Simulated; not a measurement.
# LaYN2 (built on the sites of a database entry of LaN): following an unstable mode, part 2 of 3

Which phase does LaYN2 (built on the sites of a database entry of LaN) fall into along its unstable mode, and how much energy does it gain?

DFT PBEsol, scalar-relativistic, plane waves, PAW.

So far, highest frequency on the path or at a solved wavevector (cm⁻¹): step 2 (phonons on a q mesh) 617. Also lowest frequency on the path (cm⁻¹): step 2 -92.0.

The structure was built from a prototype and need not be the compound's stable phase.

## Step 5: Energy along the mode, all amplitudes (two of the runs are shown above)

An imaginary frequency means negative curvature, so the energy should fall and then rise again as anharmonic terms take over.

This step gave:

- depth at the lowest point sampled: 52.40 meV/atom
- largest atomic shift at that point: 0.6 Å

Table of energy from the parent by largest atomic shift:

```csv
largest atomic shift (Å),energy from the parent (meV/atom)
0.000,0
0.040,-0.295
0.080,-1.17
0.140,-3.56
0.220,-8.61
0.320,-17.6
0.450,-32.6
0.600,-52.4
```

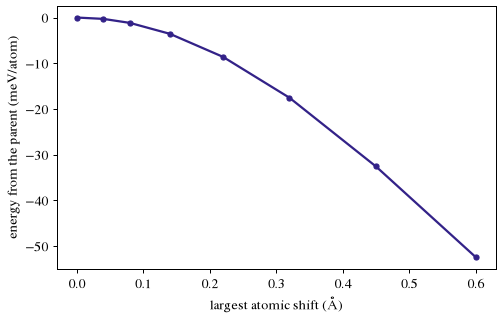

Energy from the parent, plotted against largest atomic shift.

Displacement at unit largest shift by atom:

```csv
atom,x (Å),y (Å),z (Å),size
La1,0.39,0.00,0.00,0.39
La2,-0.39,0.00,0.00,0.39
Y3,0.00,0.37,0.00,0.37
Y4,0.00,-0.37,0.00,0.37
N5,0.00,0.00,0.00,0.00
N6,0.00,0.00,0.00,0.00
N7,0.00,0.00,-1.00,1.00
N8,0.00,0.00,1.00,1.00
```

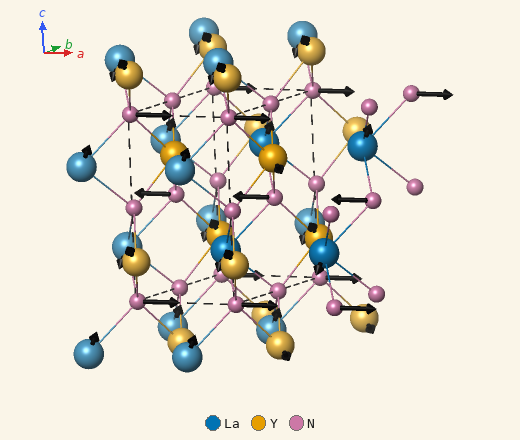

Displacement at unit largest shift as arrows, the longest 1 Å. 2×1×1 cells are drawn. Some periodic images of atoms are drawn too.

The lowest of the steps tried is the last one, at 0.6 Å, 52.4 meV/atom below the parent; the bottom of the well need not coincide with a step.

## Step 6: Relaxation from the frozen mode

Starting from the lowest point found, all atoms and the cell are let go, so that strain and other modes of the same symmetry can join in.

File input.yaml:

```yaml
crystal:
  lattice:
    - [0.0, 0.0, -3.5512200947]
    - [-4.314313782, -4.314313782, 0.0]
    - [-4.314313782, 4.314313782, 0.0]
  atoms:
    - { symbol: La, position: [0.7202529259, 0.2230295858, 0.2230295858] }
    - { symbol: La, position: [0.7202529259, 0.7769704142, 0.7769704142] }
    - { symbol: "Y", position: [0.2371342066, 0.7244673071, 0.2755326929] }
    - { symbol: "Y", position: [0.2371342066, 0.2755326929, 0.7244673071] }
    - { symbol: "N", position: [0.0213064337, 0.0, 0.5] }
    - { symbol: "N", position: [0.0213064337, 0.5, 0.0] }
    - { symbol: "N", position: [0.19026245, 0.0, 0.0] }
    - { symbol: "N", position: [-0.1476495825, 0.5, 0.5] }
kpoints:
  mp_grid: { grid: [6, 4, 4] }
hamiltonian:
  xc: pbesol
scf:
  occupations: { method: fixed }
output:
  forces: true
  stress: true
  eigenvalues: true
relax:
  adjacent_minimum: "off"
  f_tol: 0.002
  max_steps: 120
  cell: { stress_tol: 0.03 }
```

Command:

```
dft run input.yaml --threads 8 --pin off --max-ram 14336MiB --backend cpu --events-out ev --progress --plain --runs-dir out
```

Numbers of over 12 decimals in the logs are rounded to 6 here.

Output:

```text
[...]
Crystal: 8 atoms, lattice volume = 132.200 Å³
Basis set: ecut = 420 eV, 2575 PW (Γ), exchange–correlation on 48×90×90 points (8 copies of the dense FFT grid, shifted against one another)
Bands: 40, of which v1, the nominal top of the filled ones, is band 32 counted from 1 (31 counted from 0)
Symmetry: 4 space group operations
[...]
k-points: 28 of 96 (time reversal used)
[...]
SCF iter   1: F=—  HF=-21437.460419 eV  |F-HF|=—  |Δ(HF+E_count)|=         —  Δρ=1.17e-2  dr2=2.01e-1  ethr=1.77e-3  ⟨swp⟩=4.1  Hψ=3860  notcnv=0  defer=150
[...]
SCF iter   9: F=-21437.423567 eV  HF=-21437.423567 eV  |F-HF|=3.66e-9  |Δ(HF+E_count)|=   4.75e-9  Δρ=3.04e-6  dr2=1.16e-8  ethr=1.56e-10  ⟨swp⟩=15.2  Hψ=5845  notcnv=0
SCF 1 converged in 9 iterations: F = -21437.423567 eV  dr2 = 1.16e-8
[...]
relax step   1: F+E_penalty+E_count = -21437.42356728 eV  Δ(F+E_penalty+E_count) = +0.000e0 eV  max|allowed force component| = 6.038e-1 eV/Å  Δτ_max = 0.0000 Å  P = -1.445 GPa  Ω = 132.200 Å³  (9 SCF iters, dr2 threshold 1.00e-7 eV, accepted)
Crystal: 8 atoms, lattice volume = 128.507 Å³
Basis set: ecut = 420 eV, 2511 PW (Γ), exchange–correlation on 48×90×90 points (8 copies of the dense FFT grid, shifted against one another)
[...]
iter 1 solved again at ethr=1.84e-4 eV; its pass at ethr=3.10e-3 eV (dr2=1.18e-1 eV) is discarded
[...]
SCF iter   7: F=-21437.762030 eV  HF=-21437.762031 eV  |F-HF|=1.88e-7  |Δ(HF+E_count)|=   1.49e-6  Δρ=1.40e-5  dr2=3.09e-7  ethr=1.25e-9  ⟨swp⟩=16.9  Hψ=8536  notcnv=0
SCF 2 converged in 7 iterations: F = -21437.762030 eV  dr2 = 3.09e-7
relax step   2: F+E_penalty+E_count = -21437.76203047 eV  Δ(F+E_penalty+E_count) = -3.385e-1 eV  max|allowed force component| = 6.534e-1 eV/Å  Δτ_max = 0.1938 Å  P = +2.692 GPa  Ω = 128.507 Å³  energy of the carried Pulay correction = +6.546e-3 eV  (7 SCF iters, dr2 threshold 8.00e-7 eV, accepted)
Crystal: 8 atoms, lattice volume = 127.559 Å³
Basis set: ecut = 420 eV, 2473 PW (Γ), exchange–correlation on 48×90×90 points (8 copies of the dense FFT grid, shifted against one another)
[...]
SCF iter   7: F=-21438.019027 eV  HF=-21438.019027 eV  |F-HF|=5.17e-9  |Δ(HF+E_count)|=   7.32e-7  Δρ=1.39e-5  dr2=1.96e-7  ethr=1.25e-9  ⟨swp⟩=18.3  Hψ=9456  notcnv=0
SCF 3 converged in 7 iterations: F = -21438.019027 eV  dr2 = 1.96e-7
relax step   3: F+E_penalty+E_count = -21438.01902698 eV  Δ(F+E_penalty+E_count) = -2.570e-1 eV  max|allowed force component| = 4.380e-1 eV/Å  Δτ_max = 0.1954 Å  P = +3.231 GPa  Ω = 127.559 Å³  energy of the carried Pulay correction = +8.256e-3 eV  (7 SCF iters, dr2 threshold 8.00e-7 eV, accepted)
[... from here on, the SCF cycles and remarks between the steps are left out ...]
relax step   4: F+E_penalty+E_count = -21438.18046802 eV  Δ(F+E_penalty+E_count) = -1.614e-1 eV  max|allowed force component| = 3.701e-1 eV/Å  Δτ_max = 0.2000 Å  P = +2.540 GPa  Ω = 126.928 Å³  energy of the carried Pulay correction = +9.401e-3 eV  (8 SCF iters, dr2 threshold 8.00e-7 eV, accepted)
relax step   5: F+E_penalty+E_count = -21438.20292523 eV  Δ(F+E_penalty+E_count) = -2.246e-2 eV  max|allowed force component| = 6.926e-1 eV/Å  Δτ_max = 0.0653 Å  P = -0.271 GPa  Ω = 129.739 Å³  energy of the carried Pulay correction = +4.342e-3 eV  (7 SCF iters, dr2 threshold 8.00e-7 eV, accepted)
relax step   6: F+E_penalty+E_count = -21438.24168174 eV  Δ(F+E_penalty+E_count) = -3.876e-2 eV  max|allowed force component| = 4.631e-1 eV/Å  Δτ_max = 0.1513 Å  P = +1.341 GPa  Ω = 128.817 Å³  energy of the carried Pulay correction = +5.990e-3 eV  (8 SCF iters, dr2 threshold 8.00e-7 eV, accepted)
relax step   7: F+E_penalty+E_count = -21438.32954078 eV  Δ(F+E_penalty+E_count) = -8.786e-2 eV  max|allowed force component| = 2.391e-1 eV/Å  Δτ_max = 0.2000 Å  P = +0.590 GPa  Ω = 129.877 Å³  energy of the carried Pulay correction = +4.096e-3 eV  (8 SCF iters, dr2 threshold 8.00e-7 eV, accepted)
relax step   8: F+E_penalty+E_count = -21438.38219538 eV  Δ(F+E_penalty+E_count) = -5.265e-2 eV  max|allowed force component| = 3.406e-1 eV/Å  Δτ_max = 0.1953 Å  P = -0.032 GPa  Ω = 130.921 Å³  energy of the carried Pulay correction = +2.247e-3 eV  (7 SCF iters, dr2 threshold 8.00e-7 eV, accepted)
relax step   9: F+E_penalty+E_count = -21438.43760288 eV  Δ(F+E_penalty+E_count) = -5.541e-2 eV  max|allowed force component| = 6.545e-1 eV/Å  Δτ_max = 0.1970 Å  P = -0.700 GPa  Ω = 131.843 Å³  energy of the carried Pulay correction = +6.240e-4 eV  (7 SCF iters, dr2 threshold 8.00e-7 eV, accepted)
relax step  10: F+E_penalty+E_count = -21438.60838375 eV  Δ(F+E_penalty+E_count) = -1.708e-1 eV  max|allowed force component| = 4.208e-1 eV/Å  Δτ_max = 0.2000 Å  P = +0.263 GPa  Ω = 131.394 Å³  energy of the carried Pulay correction = +1.412e-3 eV  (8 SCF iters, dr2 threshold 8.00e-7 eV, accepted)
relax step  11: F+E_penalty+E_count = -21438.68836720 eV  Δ(F+E_penalty+E_count) = -7.998e-2 eV  max|allowed force component| = 4.527e-1 eV/Å  Δτ_max = 0.1952 Å  P = +0.004 GPa  Ω = 131.091 Å³  energy of the carried Pulay correction = +1.947e-3 eV  (9 SCF iters, dr2 threshold 8.00e-7 eV, accepted)
relax step  12: F+E_penalty+E_count = -21438.73194888 eV  Δ(F+E_penalty+E_count) = -4.358e-2 eV  max|allowed force component| = 1.049e-1 eV/Å  Δτ_max = 0.1726 Å  P = -0.241 GPa  Ω = 130.873 Å³  energy of the carried Pulay correction = +2.332e-3 eV  (7 SCF iters, dr2 threshold 8.00e-7 eV, accepted)
relax step  13: F+E_penalty+E_count = -21438.73496721 eV  Δ(F+E_penalty+E_count) = -3.018e-3 eV  max|allowed force component| = 5.796e-2 eV/Å  Δτ_max = 0.0302 Å  P = +0.032 GPa  Ω = 130.924 Å³  energy of the carried Pulay correction = +2.241e-3 eV  (7 SCF iters, dr2 threshold 8.00e-7 eV, accepted)
relax step  14: F+E_penalty+E_count = -21438.73634891 eV  Δ(F+E_penalty+E_count) = -1.382e-3 eV  max|allowed force component| = 1.391e-2 eV/Å  Δτ_max = 0.0137 Å  P = -0.005 GPa  Ω = 130.829 Å³  energy of the carried Pulay correction = +2.409e-3 eV  (6 SCF iters, dr2 threshold 2.10e-7 eV, accepted)
relax step  15: F+E_penalty+E_count = -21438.73653225 eV  Δ(F+E_penalty+E_count) = -1.833e-4 eV  max|allowed force component| = 4.087e-3 eV/Å  Δτ_max = 0.0012 Å  P = -0.005 GPa  Ω = 130.793 Å³  energy of the carried Pulay correction = +2.472e-3 eV  (6 SCF iters, dr2 threshold 7.99e-8 eV, accepted)
relax step  16: F+E_penalty+E_count = -21438.73654783 eV  Δ(F+E_penalty+E_count) = -1.558e-5 eV  max|allowed force component| = 1.031e-3 eV/Å  Δτ_max = 0.0002 Å  P = +0.001 GPa  Ω = 130.791 Å³  energy of the carried Pulay correction = +2.476e-3 eV  (4 SCF iters, dr2 threshold 1.06e-8 eV, accepted)
relax step  17: F+E_penalty+E_count = -21438.81571043 eV  Δ(F+E_penalty+E_count) = -7.916e-2 eV  max|allowed force component| = 3.141e-3 eV/Å  Δτ_max = 0.0000 Å  P = +0.639 GPa  Ω = 130.791 Å³  stress off target by 1.61e0 GPa  SCF on the basis re-selected at this cell (its energy is not comparable with the rows above)  (8 SCF iters)
relax step  18: F+E_penalty+E_count = -21438.81935698 eV  Δ(F+E_penalty+E_count) = -3.647e-3 eV  max|allowed force component| = 3.131e-2 eV/Å  Δτ_max = 0.0160 Å  P = -0.328 GPa  Ω = 131.562 Å³  energy of the carried Pulay correction = -1.316e-3 eV  (6 SCF iters, dr2 threshold 8.00e-7 eV, accepted)
relax step  19: F+E_penalty+E_count = -21438.82056336 eV  Δ(F+E_penalty+E_count) = -1.206e-3 eV  max|allowed force component| = 5.914e-3 eV/Å  Δτ_max = 0.0042 Å  P = +0.014 GPa  Ω = 131.192 Å³  energy of the carried Pulay correction = -6.745e-4 eV  (6 SCF iters, dr2 threshold 5.33e-7 eV, accepted)
relax step  20: F+E_penalty+E_count = -21438.82053310 eV  Δ(F+E_penalty+E_count) = +3.026e-5 eV  max|allowed force component| = 1.890e-4 eV/Å  Δτ_max = 0.0011 Å  P = +0.002 GPa  Ω = 131.217 Å³  energy of the carried Pulay correction = -7.174e-4 eV  (6 SCF iters, dr2 threshold 2.19e-9 eV, accepted)
relax step  21: F+E_penalty+E_count = -21438.82122044 eV  Δ(F+E_penalty+E_count) = -6.873e-4 eV  max|allowed force component| = 2.614e-4 eV/Å  Δτ_max = 0.0000 Å  P = +0.012 GPa  Ω = 131.217 Å³  stress off target by 3.73e-2 GPa  SCF on the basis re-selected at this cell (its energy is not comparable with the rows above)  (5 SCF iters)
relax step  22: F+E_penalty+E_count = -21438.82121126 eV  Δ(F+E_penalty+E_count) = +9.173e-6 eV  max|allowed force component| = 1.953e-4 eV/Å  Δτ_max = 0.0005 Å  P = -0.000 GPa  Ω = 131.224 Å³  energy of the carried Pulay correction = -1.280e-5 eV  (5 SCF iters, dr2 threshold 3.47e-9 eV, accepted)
[...]
SCF iter   1: F=—  HF=-21438.821225 eV  |F-HF|=—  |Δ(HF+E_count)|=         —  Δρ=1.21e-6  dr2=5.91e-10  ethr=3.39e-8  ⟨swp⟩=3.4  Hψ=6973  notcnv=0  defer=167
eigensolver tolerance schedule: the retry pair's looser diagonalisation over-reported the residual by 36737.11 of it (diagonalisation noise at 0.67 of the residual, at the tolerance the schedule requests for it); recorded, not acted on — ethr = c·dr2/N_el stays at c = 1.0e-1
SCF iter   2: F=—  HF=-21438.821233 eV  |F-HF|=—  |Δ(HF+E_count)|=   7.97e-6  Δρ=7.04e-7  dr2=2.10e-10  ethr=1.00e-12  ⟨swp⟩=3.6  Hψ=3025  notcnv=0  defer=153
[...]
SCF iter   4: F=-21438.821233 eV  HF=-21438.821233 eV  |F-HF|=1.09e-11  |Δ(HF+E_count)|=  8.73e-11  Δρ=1.27e-7  dr2=1.14e-11  ethr=1.00e-12  ⟨swp⟩=16.1  Hψ=6939  notcnv=0
SCF 23 converged in 4 iterations: F = -21438.821233 eV  dr2 = 1.14e-11
relax step  23: F+E_penalty+E_count = -21438.82123344 eV  Δ(F+E_penalty+E_count) = -2.218e-5 eV  max|allowed force component| = 2.014e-4 eV/Å  Δτ_max = 0.0000 Å  P = -0.000 GPa  Ω = 131.224 Å³  stress off target by 9.40e-4 GPa  SCF on the basis re-selected at this cell (its energy is not comparable with the rows above)  (4 SCF iters)
[...]
SCF converged after 4 iterations
Free energy (F): -21438.821233 eV
[...]
Internal energy: -21438.821233 eV  (E = F + TS)
E sigma→0 (E₀):  -21438.821233 eV
Fermi energy:    12.169987 eV
[...]
--- Forces (eV/Å), atoms counted from 1 ---
  atom   1  La    -0.00001390     0.00000000     0.00014500
  atom   2  La     0.00001390     0.00000000     0.00014500
  atom   3  Y      0.00000000     0.00008188     0.00009183
  atom   4  Y      0.00000000    -0.00008188     0.00009183
  atom   5  N      0.00000000    -0.00000000    -0.00007830
  atom   6  N      0.00000000    -0.00000000    -0.00007830
  atom   7  N      0.00000000    -0.00000000    -0.00011460
  atom   8  N      0.00000000    -0.00000000    -0.00020120
  max |Σ_I F_I| component: 1.26e-6 eV/Å
--- Stress (GPa, compression-positive) ---
       -0.000940       0.000000      -0.000000
        0.000000      -0.000059       0.000000
       -0.000000       0.000000       0.000233
  P = ⅓ Tr σ = -0.0003 GPa (-0.003 kbar)
--- Band table (eV; the first three rows and the last of 28) ---
  k-point 0: bands = [... 28 lower, 11.0924, 11.5626, 11.6281, 11.6856, 12.6748, 14.6389, 14.9646, 15.1325, ... 4 higher]
  k-point 1: bands = [... 28 lower, 10.9099, 11.0633, 11.3589, 11.4523, 12.8540, 14.5036, 14.9161, 15.1090, ... 4 higher]
  k-point 2: bands = [... 28 lower, 10.5686, 10.5686, 10.9373, 10.9374, 13.7212, 13.7214, 14.6525, 14.6525, ... 4 higher]
  k-point 27: bands = [... 28 lower, 10.8645, 11.0472, 11.9589, 12.1700, 12.1991, 13.1808, 15.6849, 15.9138, ... 4 higher]
--- Relaxed structure (20 steps of the walk, 20 accepted, 3 SCFs on fresh bases) ---
  F+E_penalty+E_count = -21438.82123344 eV   max|allowed force component| = 2.014e-4 eV/Å   (the final SCF, on the basis selected at the relaxed cell)
  cell:  # Å, volume = 131.2245 Å³
    - [0.0, 0.0, -3.623156]
    - [-4.992251, -3.627450, 0.0]
    - [-4.992251, 3.627450, 0.0]
  atoms:
    - { symbol: La, position: [0.650733, 0.250002, 0.250002] }
    - { symbol: La, position: [0.650733, 0.749998, 0.749998] }
    - { symbol: Y, position: [0.154065, 0.750004, 0.249996] }
    - { symbol: Y, position: [0.154065, 0.249996, 0.750004] }
    - { symbol: N, position: [0.127234, -5.551115123125783e-17, 0.5] }
    - { symbol: N, position: [0.127234, 0.5, -5.551115123125783e-17] }
    - { symbol: N, position: [0.567981, -1.947602159077881e-19, -1.947602159077881e-19] }
    - { symbol: N, position: [-0.432044, 0.5, 0.5] }
```

Elapsed: 64 s, on 8 threads of Arm Neoverse V1, shared host; peak memory 0.69 GiB; 8 min of CPU time.

Relaxation path (22 of 23):

```csv
step,energy less that of the first step (eV),largest force component (eV/Å),pressure (GPa),volume (Å³)
1,0.0000,0.6038,-1.45,132.20
2,-0.3385,0.6534,2.69,128.51
3,-0.5955,0.4380,3.23,127.56
4,-0.7569,0.3701,2.54,126.93
5,-0.7794,0.6926,-0.27,129.74
6,-0.8181,0.4631,1.34,128.82
7,-0.9060,0.2391,0.59,129.88
8,-0.9586,0.3406,-0.03,130.92
9,-1.0140,0.6545,-0.70,131.84
10,-1.1848,0.4208,0.26,131.39
11,-1.2648,0.4527,0.00,131.09
13,-1.3114,0.0580,0.03,130.92
14,-1.3128,0.0139,-0.01,130.83
15,-1.3130,0.0041,0.00,130.79
16,-1.3130,0.0010,0.00,130.79
17*,-1.3921,0.0031,0.64,130.79
18,-1.3958,0.0313,-0.33,131.56
19,-1.3970,0.0059,0.01,131.19
20,-1.3970,0.0002,0.00,131.22
21*,-1.3977,0.0003,0.01,131.22
22,-1.3976,0.0002,0.00,131.22
23*,-1.3977,0.0002,0.00,131.22
```

Relaxation steps marked * repeat the geometry before them on a plane-wave basis chosen anew for their cell, so energy and pressure can jump there. Other such steps can lie between the rows shown.

The run keeps the 4 symmetry operations that it works with, so distortions that break them were not tested.

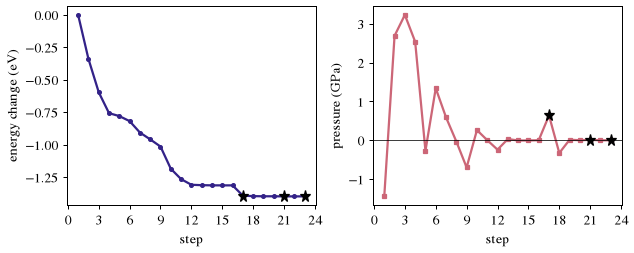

Energy and pressure along the relaxation. Stars mark steps on a basis chosen anew.

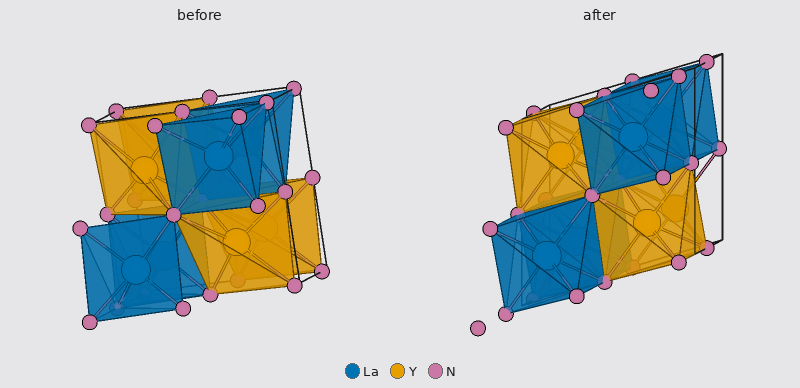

The structure before and after the relaxation, drawn at the same scale. Bonds to atoms that aren't drawn are left out.

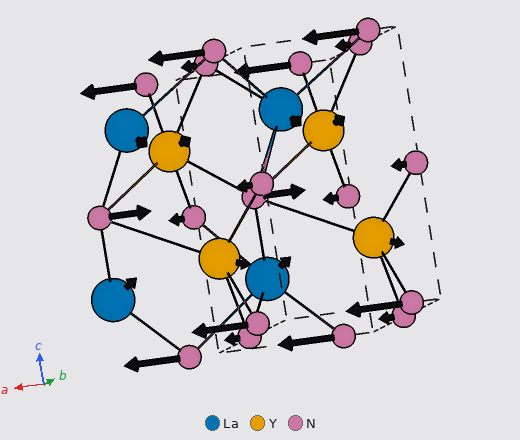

Displacements in the relaxation, scaled, measured against the changing cell; the longest in the cell stands for 1.37 Å. 2×1×1 cells are drawn. Some periodic images of atoms are drawn too.

```csv
cell as run,before,after,change
a (Å),3.551,3.623,+2.0 %
b (Å),6.101,6.171,+1.1 %
c (Å),6.101,6.171,+1.1 %
α (°),90.00,72.01,-20.0 %
volume (Å³/atom),16.52,16.40,-0.7 %
```

The atoms that moved most (Å, as changes of fractional coordinates times the final cell):

```csv
atom,dx,dy,dz,length
N7,0.000,0.000,-1.369,1.369
N8,0.000,0.000,1.030,1.030
N5,0.000,0.000,-0.384,0.384
N6,0.000,0.000,-0.384,0.384
La2,0.269,0.000,0.252,0.369
La1,-0.269,0.000,0.252,0.369
Y4,0.000,0.185,0.301,0.353
Y3,0.000,-0.185,0.301,0.353
```

The relaxed structure:

```cif
data_structure
_symmetry_space_group_name_H-M 'P 1'
_symmetry_Int_Tables_number 1
_cell_length_a 3.6232
_cell_length_b 6.1710
_cell_length_c 6.1710
_cell_angle_alpha 72.006
_cell_angle_beta 90.000
_cell_angle_gamma 90.000
_cell_volume 131.22
loop_
_atom_site_label
_atom_site_type_symbol
_atom_site_fract_x
_atom_site_fract_y
_atom_site_fract_z
_atom_site_occupancy
La1 La 0.65073 0.25000 0.25000 1
La2 La 0.65073 0.75000 0.75000 1
Y3 Y 0.15407 0.75000 0.25000 1
Y4 Y 0.15407 0.25000 0.75000 1
N5 N 0.12723 0.00000 0.50000 1
N6 N 0.12723 0.50000 0.00000 1
N7 N 0.56798 0.00000 0.00000 1
N8 N 0.56796 0.50000 0.50000 1
```

Numbers from this step:

```
pressure          : -2.55e-4 GPa
gap on the k-mesh : 0.02909 eV
volume per atom   : 16.40 Å³
```

The distorted start has space group Cmm2; the relaxation ends in Pmm2.

[end of part 2 of 3]

[Logs are printed without paths, hosts, clocks, repeated set-up lines and the standing remarks that a program may print on its own settings, such as how far it seeks lower states.]

[Hosts, paths, dates, database ids (printed as entryN), source tags and the programs' standing remarks are cut or masked in the printed files.]
